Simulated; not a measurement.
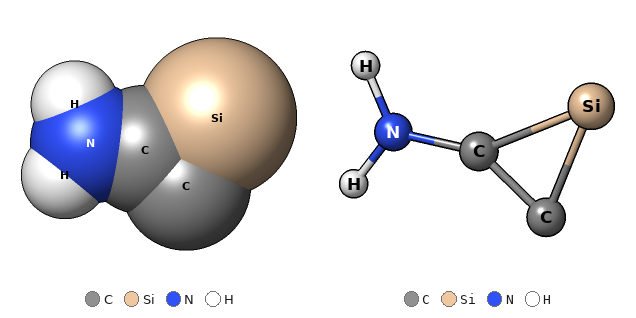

Two views of one molecule.

State: neutral, doublet. The computed structure is the end point of a PBE-D4/def2-SVP optimisation. No frequency run is at hand to confirm it as a minimum.

Description:

Formula C₂H₂NSi. This geometry has Cs symmetry. It is an open-shell species. All atoms lie on one plane. Coordination, clear cases only: 1 N trigonal planar.

Run time: the calculation behind this (6 atoms in its input) took 19 s of wall time on 2 threads of Arm Neoverse V1. The host was shared with other jobs. The program was a development build.
